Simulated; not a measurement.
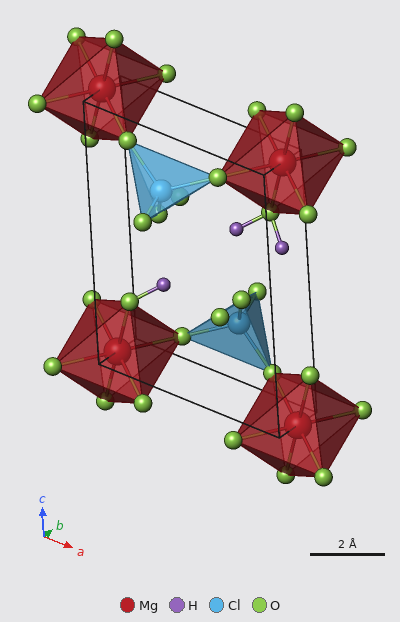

The input geometry (polyhedral view of the reduced cell, seen slightly off an axis; polyhedra are completed across the faces of the cell).

# Molecular dynamics of MgH₃Cl₂O₁₀ (charge −1) (part 1 of 2)

- system: MgH₃Cl₂O₁₀ (defect cell, 16 atoms in the cell, total charge −1)
- method: DFT PBE, scalar-relativistic, plane waves, PAW, no spin polarisation

The structure derives from an entry of the Crystallography Open Database. It belongs to a series of runs on one base structure; here: dynamics from the start.

The input:
```yaml
accuracy: low
crystal:
  lattice:
    - [7.337758, -2.661491, 0.0]
    - [7.337758, 2.661491, 0.0]
    - [-1.732343, 0.0, 5.269355]
  atoms:
    - { symbol: Mg, position: [0.0, 0.0, 0.5] }
    - { symbol: H, position: [0.0457, 0.29804, 0.43766] }
    - { symbol: H, position: [0.70196, 0.9543, 0.56234] }
    - { symbol: H, position: [0.9543, 0.70196, 0.56234] }
    - { symbol: Cl, position: [0.62578, 0.62578, 0.83043] }
    - { symbol: Cl, position: [0.37422, 0.37422, 0.16957] }
    - { symbol: O, position: [0.88167, 0.88167, 0.64837] }
    - { symbol: O, position: [0.11833, 0.11833, 0.35163] }
    - { symbol: O, position: [0.32043, 0.32043, 0.89] }
    - { symbol: O, position: [0.67957, 0.67957, 0.11] }
    - { symbol: O, position: [0.80762, 0.30762, 0.79317] }
    - { symbol: O, position: [0.69238, 0.19238, 0.20683] }
    - { symbol: O, position: [0.19238, 0.69238, 0.20683] }
    - { symbol: O, position: [0.30762, 0.80762, 0.79317] }
    - { symbol: O, position: [0.31265, 0.31265, 0.34525] }
    - { symbol: O, position: [0.68735, 0.68735, 0.65475] }
total_charge: -1
basis:
  ecutwfc: 420.0
kpoints:
  mp_grid: { grid: [2, 2, 2] }
hamiltonian:
  xc: pbe
scf:
  occupations: { method: fermi_dirac, width: 0.05 }
  lower_state_search: "off"
md:
  timestep: 0.5
  n_steps: 300
  ensemble: nvt_langevin
  temperature: 500.0
  initial_velocities: maxwell_boltzmann
  seed: 783624
  friction: 0.02
```

Run on 1 thread of AMD EPYC (Zen 3), 16 GiB of memory available, shared host.

Launch command:
```bash
dft run input.yaml --threads 1 --pin off --max-ram 3072MiB --backend cpu --events-out ev --progress --plain --runs-dir out
```

Log:
```
Warning: md: disabling space-group detection — thermal motion breaks the input geometry's symmetry, so no spatial operation reduces the k-mesh or symmetrises the density; time reversal is kept, so that k and −k are solved as one point where they differ and the mesh holds both, and exact exchange and, on two spinor components, a DFT+U term hold to it where the run has them: on two components no moment then forms, and a state that bears one, which a typed moment (crystal.atoms[].spin; refused beside efield: under a hybrid functional) reaches, can lie lower, under hf by electronvolts; crystal.symmetry.detect: false (a key that needs symmetry detection or time reversal refuses this as the deck is read) with time_reversal: false beside it drops time reversal too
Engine: dft, x86_64-unknown-linux-gnu
Pseudopotentials: kind: paw
Pseudopotential: Mg, paw, valence charge 10, recommended cutoff 420 eV (normal), Mg.paw
Pseudopotential: H, paw, valence charge 1, recommended cutoff 420 eV (normal), H.paw
Pseudopotential: Cl, paw, valence charge 7, recommended cutoff 420 eV (normal), Cl.paw
Pseudopotential: O, paw, valence charge 6, recommended cutoff 420 eV (normal), O.paw
Functional definition: PBE
  parameter kappa = 0.804
  parameter beta = 0.06672455060314922
  exchange = pbe_x(kappa = kappa, mu = beta*pi^2/3)
  correlation = pbe_c(beta = beta)
Crystal: 16 atoms, lattice volume = 205.814 Å³
Basis set: ecut = 420 eV, 4001 PW (Γ), exchange–correlation on 108×108×80 points (8 copies of the dense FFT grid, shifted against one another)
Bands: 60, of which v1, the nominal top of the filled ones, is band 44 counted from 1 (43 counted from 0)
Symmetry: 1 space group operations
k-points: 8
Non-local potential: Mg, projectors of the file, l = 0: 3, l = 1: 2, l = 2: 1
Non-local potential: H, projectors of the file, l = 0: 2, l = 1: 1
Non-local potential: Cl, projectors of the file, l = 0: 2, l = 1: 2, l = 2: 2
Non-local potential: O, projectors of the file, l = 0: 2, l = 1: 2, l = 2: 1
PAW form: soft (Blöchl's): semilocal exchange-correlation on the pseudo side does not see the compensation charge
PAW one-centre angular grid: Mg, 110 points (default); XC on 64 Gauss nodes
PAW one-centre angular grid: H, 110 points (default); XC on 64 Gauss nodes
PAW one-centre angular grid: Cl, 110 points (default); XC on 64 Gauss nodes
PAW one-centre angular grid: O, 110 points (default); XC on 64 Gauss nodes
Initial density: superposition of atomic densities (neutral atoms scaled as one to the charged cell's electrons: chi_scale 0, normalization atom), corrected by the library's trained network
Initial wavefunctions: pseudopotential atomic-orbital guess
Functional: x = pbe(κ = 0.804, μ = 0.2195149727645171), c = pbe(β = 0.06672455060314922)
SCF iter   1: F=—  HF=-9784.007470 eV  |F-HF|=—  |Δ(HF+E_count)|=         —  Δρ=3.04e-2  dr2=2.64e0  ethr=1.77e-3  ⟨swp⟩=6.0  Hψ=2055  notcnv=0  defer=27
preconditioner: auto → Resta (q_TF=auto, 2.368 Å⁻¹)  ε∞=3.4  [insulator: Δε(μ)=2.514 eV  Ē_g=15.025 eV  σ=0.050 eV  W_gap=1.00  n_scr=36 (ndim 8)  ℏωp=23.2 eV  f_vac=0.173  D(μ)=0.00/eV (n_scr^D=0)  ε∞_Penn≈3.4]
SCF iter   2: F=—  HF=-9783.254951 eV  |F-HF|=—  |Δ(HF+E_count)|=   7.53e-1  Δρ=1.45e-2  dr2=3.97e-1  ethr=1.77e-3  ⟨swp⟩=2.0  Hψ=863  notcnv=0  defer=65
SCF iter   3: F=—  HF=-9783.140056 eV  |F-HF|=—  |Δ(HF+E_count)|=   1.15e-1  Δρ=5.26e-3  dr2=1.42e-1  ethr=4.51e-4  ⟨swp⟩=2.0  Hψ=863  notcnv=0  defer=65
SCF iter   4: F=—  HF=-9783.104708 eV  |F-HF|=—  |Δ(HF+E_count)|=   3.53e-2  Δρ=5.85e-3  dr2=6.65e-2  ethr=1.62e-4  ⟨swp⟩=2.8  Hψ=790  notcnv=0  defer=65
SCF iter   5: F=—  HF=-9783.097875 eV  |F-HF|=—  |Δ(HF+E_count)|=   6.83e-3  Δρ=1.52e-3  dr2=7.83e-3  ethr=7.56e-5  ⟨swp⟩=2.1  Hψ=641  notcnv=0  defer=60
SCF iter   6: F=—  HF=-9783.097336 eV  |F-HF|=—  |Δ(HF+E_count)|=   5.39e-4  Δρ=8.25e-4  dr2=1.70e-3  ethr=8.90e-6  ⟨swp⟩=2.0  Hψ=631  notcnv=0  defer=60
SCF iter   7: F=—  HF=-9783.097259 eV  |F-HF|=—  |Δ(HF+E_count)|=   7.70e-5  Δρ=3.33e-4  dr2=2.67e-4  ethr=1.93e-6  ⟨swp⟩=2.0  Hψ=677  notcnv=0  defer=60
SCF iter   8: F=—  HF=-9783.097327 eV  |F-HF|=—  |Δ(HF+E_count)|=   6.78e-5  Δρ=1.82e-4  dr2=9.45e-5  ethr=3.04e-7  ⟨swp⟩=2.1  Hψ=678  notcnv=0  defer=60
SCF iter   9: F=—  HF=-9783.097334 eV  |F-HF|=—  |Δ(HF+E_count)|=   6.73e-6  Δρ=5.50e-5  dr2=6.76e-6  ethr=1.07e-7  ⟨swp⟩=2.0  Hψ=624  notcnv=0  defer=60
SCF iter  10: F=—  HF=-9783.097516 eV  |F-HF|=—  |Δ(HF+E_count)|=   1.82e-4  Δρ=3.34e-5  dr2=2.49e-6  ethr=7.68e-9  ⟨swp⟩=2.0  Hψ=689  notcnv=0  defer=60
SCF iter  11: F=—  HF=-9783.097517 eV  |F-HF|=—  |Δ(HF+E_count)|=   4.37e-7  Δρ=7.25e-6  dr2=1.52e-7  ethr=2.83e-9  ⟨swp⟩=2.0  Hψ=600  notcnv=0  defer=60
SCF iter  12: F=—  HF=-9783.097517 eV  |F-HF|=—  |Δ(HF+E_count)|=   1.54e-7  Δρ=4.03e-6  dr2=3.33e-8  ethr=1.73e-10  ⟨swp⟩=2.0  Hψ=725  notcnv=0  defer=60
SCF iter  13: F=-9783.097517 eV  HF=-9783.097517 eV  |F-HF|=4.40e-10  |Δ(HF+E_count)|=   1.02e-8  Δρ=1.58e-6  dr2=5.47e-9  ethr=1.82e-11  ⟨swp⟩=4.9  Hψ=1562  notcnv=0
SCF 1 converged in 13 iterations: F = -9783.097517 eV  dr2 = 5.47e-9
  greatest PAW one-centre occupation: 1.000 electrons in one spin orbital (limit 2), on the Mg atom at site 0 (counted from 0), in its partial waves of l = 0
md step     0: t =     0.00 fs  T =   468.8 K  F+E_penalty+E_count = -9783.09751674 eV  E_kin = 0.969450 eV  (13 SCF iters)
Initial density: handed on by an earlier stage of this run
Initial wavefunctions: those handed on with the density
iter 1 solved again at ethr=3.56e-6 eV; its pass at ethr=3.10e-3 eV (dr2=3.13e-3 eV) is discarded
SCF iter   1: F=—  HF=-9783.096268 eV  |F-HF|=—  |Δ(HF+E_count)|=         —  Δρ=1.93e-3  dr2=3.35e-3  ethr=3.56e-6  ⟨swp⟩=4.2  Hψ=2163  notcnv=0
preconditioner: auto → Resta (q_TF=auto, 2.368 Å⁻¹)  ε∞=3.5  [insulator: Δε(μ)=0.456 eV  Ē_g=14.141 eV  σ=0.050 eV  W_gap=0.97  n_scr=36 (ndim 8)  ℏωp=22.6 eV  f_vac=0.150  D(μ)=0.21/eV (n_scr^D=0)  ε∞_Penn≈3.5]
SCF iter   2: F=—  HF=-9783.095725 eV  |F-HF|=—  |Δ(HF+E_count)|=   5.43e-4  Δρ=9.14e-4  dr2=6.26e-4  ethr=3.56e-6  ⟨swp⟩=2.0  Hψ=768  notcnv=0
SCF iter   3: F=—  HF=-9783.095696 eV  |F-HF|=—  |Δ(HF+E_count)|=   2.99e-5  Δρ=4.82e-4  dr2=2.86e-4  ethr=7.11e-7  ⟨swp⟩=2.0  Hψ=728  notcnv=0
SCF iter   4: F=—  HF=-9783.095686 eV  |F-HF|=—  |Δ(HF+E_count)|=   9.89e-6  Δρ=2.66e-4  dr2=1.42e-4  ethr=3.25e-7  ⟨swp⟩=2.0  Hψ=728  notcnv=0
SCF iter   5: F=—  HF=-9783.095665 eV  |F-HF|=—  |Δ(HF+E_count)|=   2.10e-5  Δρ=4.93e-5  dr2=4.61e-6  ethr=1.61e-7  ⟨swp⟩=2.0  Hψ=728  notcnv=0
SCF iter   6: F=—  HF=-9783.095848 eV  |F-HF|=—  |Δ(HF+E_count)|=   1.83e-4  Δρ=2.99e-5  dr2=2.06e-6  ethr=5.23e-9  ⟨swp⟩=2.0  Hψ=765  notcnv=0
SCF iter   7: F=—  HF=-9783.095848 eV  |F-HF|=—  |Δ(HF+E_count)|=   1.53e-7  Δρ=8.48e-6  dr2=1.24e-7  ethr=2.34e-9  ⟨swp⟩=2.6  Hψ=805  notcnv=0
SCF iter   8: F=—  HF=-9783.095848 eV  |F-HF|=—  |Δ(HF+E_count)|=   9.23e-8  Δρ=5.15e-6  dr2=4.91e-8  ethr=1.41e-10  ⟨swp⟩=2.0  Hψ=779  notcnv=0
SCF iter   9: F=-9783.095848 eV  HF=-9783.095848 eV  |F-HF|=7.71e-10  |Δ(HF+E_count)|=   3.17e-9  Δρ=1.39e-6  dr2=3.51e-9  ethr=1.82e-11  ⟨swp⟩=3.0  Hψ=1931  notcnv=0
[...]
md step     1: t =     0.50 fs  T =   445.2 K  F+E_penalty+E_count = -9783.09584821 eV  E_kin = 0.920840 eV  (9 SCF iters)
[... from here on the SCF iterations and repeated set-up lines of each step are left out, up to the last step ...]
md step     2: t =     1.00 fs  T =   496.2 K  F+E_penalty+E_count = -9783.15103567 eV  E_kin = 1.026118 eV  (9 SCF iters)
md step     3: t =     1.50 fs  T =   518.5 K  F+E_penalty+E_count = -9783.25229100 eV  E_kin = 1.072262 eV  (10 SCF iters)
md step     4: t =     2.00 fs  T =   589.3 K  F+E_penalty+E_count = -9783.37750450 eV  E_kin = 1.218707 eV  (10 SCF iters)
md step     5: t =     2.50 fs  T =   637.1 K  F+E_penalty+E_count = -9783.50764597 eV  E_kin = 1.317658 eV  (7 SCF iters)
md step     6: t =     3.00 fs  T =   649.1 K  F+E_penalty+E_count = -9783.61990304 eV  E_kin = 1.342358 eV  (6 SCF iters)
md step     7: t =     3.50 fs  T =   673.8 K  F+E_penalty+E_count = -9783.71579981 eV  E_kin = 1.393444 eV  (7 SCF iters)
md step     8: t =     4.00 fs  T =   711.8 K  F+E_penalty+E_count = -9783.82182164 eV  E_kin = 1.472047 eV  (7 SCF iters)
md step     9: t =     4.50 fs  T =   745.5 K  F+E_penalty+E_count = -9783.94367382 eV  E_kin = 1.541787 eV  (7 SCF iters)
md step    10: t =     5.00 fs  T =   814.4 K  F+E_penalty+E_count = -9784.07078213 eV  E_kin = 1.684257 eV  (9 SCF iters)
md step    11: t =     5.50 fs  T =   855.3 K  F+E_penalty+E_count = -9784.19329082 eV  E_kin = 1.768868 eV  (7 SCF iters)
md step    12: t =     6.00 fs  T =   906.7 K  F+E_penalty+E_count = -9784.29522166 eV  E_kin = 1.875244 eV  (7 SCF iters)
md step    13: t =     6.50 fs  T =   903.8 K  F+E_penalty+E_count = -9784.37072067 eV  E_kin = 1.869305 eV  (7 SCF iters)
md step    14: t =     7.00 fs  T =   928.3 K  F+E_penalty+E_count = -9784.42210015 eV  E_kin = 1.919973 eV  (6 SCF iters)
md step    15: t =     7.50 fs  T =   975.7 K  F+E_penalty+E_count = -9784.45701235 eV  E_kin = 2.017915 eV  (6 SCF iters)
md step    16: t =     8.00 fs  T =  1038.2 K  F+E_penalty+E_count = -9784.48415399 eV  E_kin = 2.147165 eV  (7 SCF iters)
md step    17: t =     8.50 fs  T =  1063.7 K  F+E_penalty+E_count = -9784.50439947 eV  E_kin = 2.199827 eV  (6 SCF iters)
md step    18: t =     9.00 fs  T =  1046.3 K  F+E_penalty+E_count = -9784.52930059 eV  E_kin = 2.163823 eV  (6 SCF iters)
md step    19: t =     9.50 fs  T =  1006.3 K  F+E_penalty+E_count = -9784.57204186 eV  E_kin = 2.081088 eV  (6 SCF iters)
md step    20: t =    10.00 fs  T =   927.1 K  F+E_penalty+E_count = -9784.63454486 eV  E_kin = 1.917483 eV  (9 SCF iters)
md step    21: t =    10.50 fs  T =   897.5 K  F+E_penalty+E_count = -9784.71290849 eV  E_kin = 1.856093 eV  (6 SCF iters)
md step    22: t =    11.00 fs  T =   970.5 K  F+E_penalty+E_count = -9784.80218080 eV  E_kin = 2.007193 eV  (6 SCF iters)
md step    23: t =    11.50 fs  T =  1018.8 K  F+E_penalty+E_count = -9784.89197705 eV  E_kin = 2.106993 eV  (6 SCF iters)
md step    24: t =    12.00 fs  T =  1065.8 K  F+E_penalty+E_count = -9784.96753446 eV  E_kin = 2.204160 eV  (5 SCF iters)
md step    25: t =    12.50 fs  T =  1095.0 K  F+E_penalty+E_count = -9785.01487868 eV  E_kin = 2.264586 eV  (6 SCF iters)
md step    26: t =    13.00 fs  T =  1120.7 K  F+E_penalty+E_count = -9785.02401717 eV  E_kin = 2.317800 eV  (6 SCF iters)
md step    27: t =    13.50 fs  T =  1131.7 K  F+E_penalty+E_count = -9785.00141076 eV  E_kin = 2.340440 eV  (7 SCF iters)
md step    28: t =    14.00 fs  T =  1156.0 K  F+E_penalty+E_count = -9784.98215985 eV  E_kin = 2.390880 eV  (6 SCF iters)
md step    29: t =    14.50 fs  T =  1149.0 K  F+E_penalty+E_count = -9784.99604760 eV  E_kin = 2.376352 eV  (6 SCF iters)
md step    30: t =    15.00 fs  T =  1199.9 K  F+E_penalty+E_count = -9785.04378421 eV  E_kin = 2.481522 eV  (9 SCF iters)
md step    31: t =    15.50 fs  T =  1217.4 K  F+E_penalty+E_count = -9785.09545902 eV  E_kin = 2.517700 eV  (6 SCF iters)
md step    32: t =    16.00 fs  T =  1191.3 K  F+E_penalty+E_count = -9785.10330336 eV  E_kin = 2.463795 eV  (6 SCF iters)
md step    33: t =    16.50 fs  T =  1165.7 K  F+E_penalty+E_count = -9785.04730188 eV  E_kin = 2.410852 eV  (5 SCF iters)
md step    34: t =    17.00 fs  T =  1059.6 K  F+E_penalty+E_count = -9784.92346927 eV  E_kin = 2.191425 eV  (6 SCF iters)
md step    35: t =    17.50 fs  T =   942.5 K  F+E_penalty+E_count = -9784.75656510 eV  E_kin = 1.949289 eV  (6 SCF iters)
md step    36: t =    18.00 fs  T =   860.5 K  F+E_penalty+E_count = -9784.58546484 eV  E_kin = 1.779616 eV  (6 SCF iters)
md step    37: t =    18.50 fs  T =   833.4 K  F+E_penalty+E_count = -9784.43009780 eV  E_kin = 1.723653 eV  (6 SCF iters)
md step    38: t =    19.00 fs  T =   755.8 K  F+E_penalty+E_count = -9784.31013496 eV  E_kin = 1.563114 eV  (6 SCF iters)
md step    39: t =    19.50 fs  T =   734.5 K  F+E_penalty+E_count = -9784.24449093 eV  E_kin = 1.519144 eV  (5 SCF iters)
md step    40: t =    20.00 fs  T =   704.0 K  F+E_penalty+E_count = -9784.22940022 eV  E_kin = 1.456061 eV  (8 SCF iters)
md step    41: t =    20.50 fs  T =   737.4 K  F+E_penalty+E_count = -9784.24550691 eV  E_kin = 1.525012 eV  (6 SCF iters)
md step    42: t =    21.00 fs  T =   725.5 K  F+E_penalty+E_count = -9784.27321802 eV  E_kin = 1.500487 eV  (5 SCF iters)
md step    43: t =    21.50 fs  T =   742.2 K  F+E_penalty+E_count = -9784.29790259 eV  E_kin = 1.534927 eV  (6 SCF iters)
md step    44: t =    22.00 fs  T =   752.1 K  F+E_penalty+E_count = -9784.31003256 eV  E_kin = 1.555377 eV  (6 SCF iters)
md step    45: t =    22.50 fs  T =   794.7 K  F+E_penalty+E_count = -9784.32255767 eV  E_kin = 1.643646 eV  (6 SCF iters)
md step    46: t =    23.00 fs  T =   808.5 K  F+E_penalty+E_count = -9784.37271541 eV  E_kin = 1.672061 eV  (6 SCF iters)
md step    47: t =    23.50 fs  T =   829.1 K  F+E_penalty+E_count = -9784.49280337 eV  E_kin = 1.714684 eV  (6 SCF iters)
md step    48: t =    24.00 fs  T =   885.9 K  F+E_penalty+E_count = -9784.69275891 eV  E_kin = 1.832168 eV  (6 SCF iters)
md step    49: t =    24.50 fs  T =   975.4 K  F+E_penalty+E_count = -9784.93279384 eV  E_kin = 2.017381 eV  (6 SCF iters)
md step    50: t =    25.00 fs  T =  1087.7 K  F+E_penalty+E_count = -9785.15657551 eV  E_kin = 2.249459 eV  (9 SCF iters)
md step    51: t =    25.50 fs  T =  1147.7 K  F+E_penalty+E_count = -9785.31062839 eV  E_kin = 2.373726 eV  (6 SCF iters)
md step    52: t =    26.00 fs  T =  1137.3 K  F+E_penalty+E_count = -9785.38222140 eV  E_kin = 2.352179 eV  (6 SCF iters)
md step    53: t =    26.50 fs  T =  1143.6 K  F+E_penalty+E_count = -9785.38918669 eV  E_kin = 2.365220 eV  (5 SCF iters)
md step    54: t =    27.00 fs  T =  1123.0 K  F+E_penalty+E_count = -9785.35459830 eV  E_kin = 2.322616 eV  (6 SCF iters)
md step    55: t =    27.50 fs  T =  1097.6 K  F+E_penalty+E_count = -9785.32327406 eV  E_kin = 2.269974 eV  (6 SCF iters)
md step    56: t =    28.00 fs  T =  1094.1 K  F+E_penalty+E_count = -9785.32701750 eV  E_kin = 2.262811 eV  (6 SCF iters)
md step    57: t =    28.50 fs  T =  1107.2 K  F+E_penalty+E_count = -9785.37495462 eV  E_kin = 2.289858 eV  (5 SCF iters)
md step    58: t =    29.00 fs  T =  1156.9 K  F+E_penalty+E_count = -9785.45220183 eV  E_kin = 2.392600 eV  (6 SCF iters)
md step    59: t =    29.50 fs  T =  1164.7 K  F+E_penalty+E_count = -9785.52205394 eV  E_kin = 2.408773 eV  (6 SCF iters)
md step    60: t =    30.00 fs  T =  1138.3 K  F+E_penalty+E_count = -9785.54991004 eV  E_kin = 2.354159 eV  (8 SCF iters)
md step    61: t =    30.50 fs  T =  1095.7 K  F+E_penalty+E_count = -9785.51653648 eV  E_kin = 2.266126 eV  (7 SCF iters)
md step    62: t =    31.00 fs  T =  1011.4 K  F+E_penalty+E_count = -9785.41496034 eV  E_kin = 2.091835 eV  (6 SCF iters)
md step    63: t =    31.50 fs  T =   969.1 K  F+E_penalty+E_count = -9785.27038852 eV  E_kin = 2.004161 eV  (7 SCF iters)
md step    64: t =    32.00 fs  T =   864.7 K  F+E_penalty+E_count = -9785.13193781 eV  E_kin = 1.788255 eV  (6 SCF iters)
md step    65: t =    32.50 fs  T =   804.8 K  F+E_penalty+E_count = -9785.04359666 eV  E_kin = 1.664466 eV  (6 SCF iters)
md step    66: t =    33.00 fs  T =   742.8 K  F+E_penalty+E_count = -9785.02586548 eV  E_kin = 1.536179 eV  (7 SCF iters)
md step    67: t =    33.50 fs  T =   771.2 K  F+E_penalty+E_count = -9785.04769700 eV  E_kin = 1.594878 eV  (6 SCF iters)
md step    68: t =    34.00 fs  T =   770.3 K  F+E_penalty+E_count = -9785.06211712 eV  E_kin = 1.593153 eV  (6 SCF iters)
md step    69: t =    34.50 fs  T =   745.3 K  F+E_penalty+E_count = -9785.03773338 eV  E_kin = 1.541417 eV  (6 SCF iters)
md step    70: t =    35.00 fs  T =   710.5 K  F+E_penalty+E_count = -9784.97468330 eV  E_kin = 1.469471 eV  (9 SCF iters)
md step    71: t =    35.50 fs  T =   695.7 K  F+E_penalty+E_count = -9784.89413265 eV  E_kin = 1.438814 eV  (6 SCF iters)
md step    72: t =    36.00 fs  T =   668.8 K  F+E_penalty+E_count = -9784.82160104 eV  E_kin = 1.383225 eV  (7 SCF iters)
md step    73: t =    36.50 fs  T =   651.6 K  F+E_penalty+E_count = -9784.77779005 eV  E_kin = 1.347604 eV  (6 SCF iters)
md step    74: t =    37.00 fs  T =   626.4 K  F+E_penalty+E_count = -9784.76171739 eV  E_kin = 1.295518 eV  (6 SCF iters)
md step    75: t =    37.50 fs  T =   630.1 K  F+E_penalty+E_count = -9784.77982526 eV  E_kin = 1.303144 eV  (6 SCF iters)
md step    76: t =    38.00 fs  T =   638.0 K  F+E_penalty+E_count = -9784.82721342 eV  E_kin = 1.319458 eV  (6 SCF iters)
md step    77: t =    38.50 fs  T =   675.5 K  F+E_penalty+E_count = -9784.87857712
SCF 300 converged in 6 iterations: F = -9785.618064 eV  dr2 = 4.23e-9
md step   299: t =   149.50 fs  T =   490.2 K  F+E_penalty+E_count = -9785.61806446 eV  E_kin = 1.013843 eV  (6 SCF iters)
iter 1 solved again at ethr=7.87e-6 eV; its pass at ethr=3.10e-3 eV (dr2=6.93e-3 eV) is discarded
SCF iter   1: F=—  HF=-9785.637095 eV  |F-HF|=—  |Δ(HF+E_count)|=         —  Δρ=2.69e-3  dr2=7.14e-3  ethr=7.87e-6  ⟨swp⟩=2.9  Hψ=2374  notcnv=0
preconditioner: auto → Resta (q_TF=auto, 2.368 Å⁻¹)  ε∞=3.2  [insulator: Δε(μ)=2.598 eV  Ē_g=15.315 eV  σ=0.050 eV  W_gap=1.00  n_scr=36 (ndim 8)  ℏωp=22.6 eV  f_vac=0.186  D(μ)=0.00/eV (n_scr^D=0)  ε∞_Penn≈3.2]
SCF iter   2: F=—  HF=-9785.635617 eV  |F-HF|=—  |Δ(HF+E_count)|=   1.48e-3  Δρ=1.09e-3  dr2=8.29e-4  ethr=7.87e-6  ⟨swp⟩=2.0  Hψ=825  notcnv=0
SCF iter   3: F=—  HF=-9785.635568 eV  |F-HF|=—  |Δ(HF+E_count)|=   4.94e-5  Δρ=4.81e-4  dr2=1.83e-4  ethr=9.42e-7  ⟨swp⟩=2.0  Hψ=704  notcnv=0
SCF iter   4: F=—  HF=-9785.635585 eV  |F-HF|=—  |Δ(HF+E_count)|=   1.72e-5  Δρ=1.31e-4  dr2=2.99e-5  ethr=2.08e-7  ⟨swp⟩=2.0  Hψ=768  notcnv=0
SCF iter   5: F=—  HF=-9785.635589 eV  |F-HF|=—  |Δ(HF+E_count)|=   3.33e-6  Δρ=4.27e-5  dr2=4.45e-6  ethr=3.40e-8  ⟨swp⟩=2.0  Hψ=732  notcnv=0
SCF iter   6: F=—  HF=-9785.635770 eV  |F-HF|=—  |Δ(HF+E_count)|=   1.82e-4  Δρ=2.11e-5  dr2=9.14e-7  ethr=5.05e-9  ⟨swp⟩=2.0  Hψ=788  notcnv=0
SCF iter   7: F=—  HF=-9785.635770 eV  |F-HF|=—  |Δ(HF+E_count)|=   1.22e-7  Δρ=7.89e-6  dr2=1.16e-7  ethr=1.04e-9  ⟨swp⟩=2.0  Hψ=728  notcnv=0
SCF iter   8: F=-9785.635770 eV  HF=-9785.635770 eV  |F-HF|=2.05e-9  |Δ(HF+E_count)|=   4.24e-8  Δρ=2.05e-6  dr2=8.92e-9  ethr=1.82e-11  ⟨swp⟩=3.0  Hψ=1944  notcnv=0
SCF 301 converged in 8 iterations: F = -9785.635770 eV  dr2 = 8.92e-9
md step   300: t =   150.00 fs  T =   512.0 K  F+E_penalty+E_count = -9785.63577045 eV  E_kin = 1.058861 eV  (8 SCF iters)
```

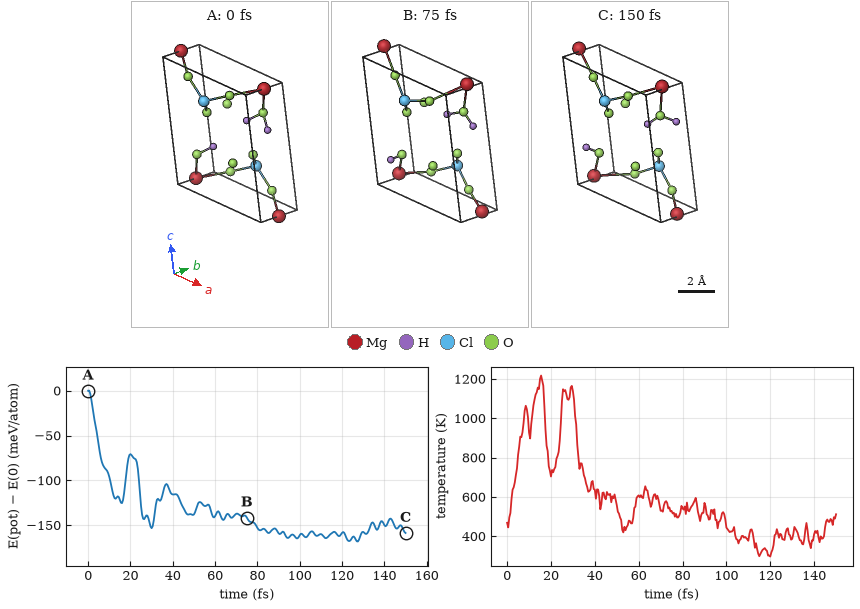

Frames of the molecular dynamics (ball-and-stick, reduced simulation cell, seen slightly off an axis) above the curves, on which the letters mark them. The trajectory kept here has 301 frames over 150 fs. The temperature starts at 469 K, ranges from 297 to 1217 K and averages 439 K over the second half. The potential energy ends 158.6 meV/atom below its first value. With the common drift removed, the root-mean-square displacement is 0.50 Å, and H2 has moved furthest (1.51 Å).

The PBE dynamics run behind this (16 atoms in its input) needed 13 min of wall time on one thread of AMD EPYC 7R13 (Zen 3). The machine was shared with other jobs. The program was a development build.
